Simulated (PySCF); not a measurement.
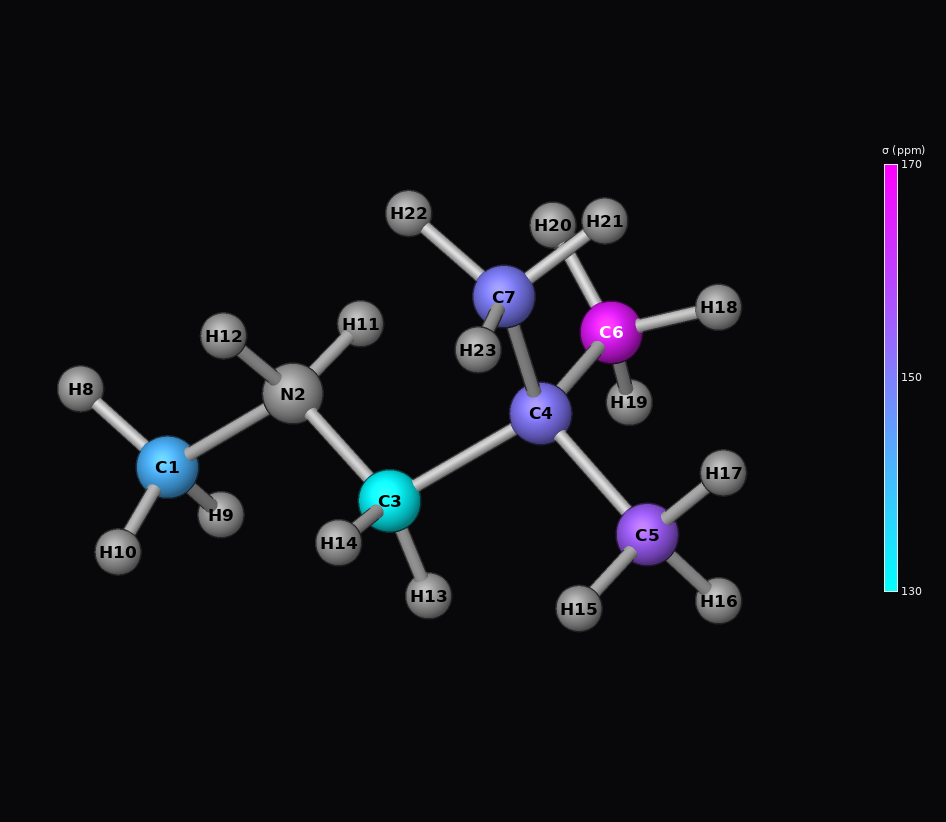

Atoms are coloured by their isotropic NMR shieldings (C only, the others grey). State: charge +1, singlet. Geometry: a frame of a GFN2-xTB molecular-dynamics simulation, not a minimum. Properties computed with GIAO PBE0/pcSseg-1 NMR shielding, non-relativistic, gas phase (PySCF 2.14.0).

> Which C atom is the most shielded (lowest chemical shift)?

C6 (166.1 ppm).

> Which C atom is the least shielded (highest chemical shift)?

C3 (130.8 ppm).

> How wide is the range of C shifts?

35.3 ppm.

List the isotropic NMR shieldings of the C atoms.

| atom | σ (ppm) |
| --- | --- |
| C1 | 141.8 |
| C3 | 130.8 |
| C4 | 151.0 |
| C5 | 155.2 |
| C6 | 166.1 |
| C7 | 150.1 |

The PBE0/pcSseg-1 NMR shielding run behind this (23 atoms in its input) took 80 s (wall time) on one thread (processor not recorded).
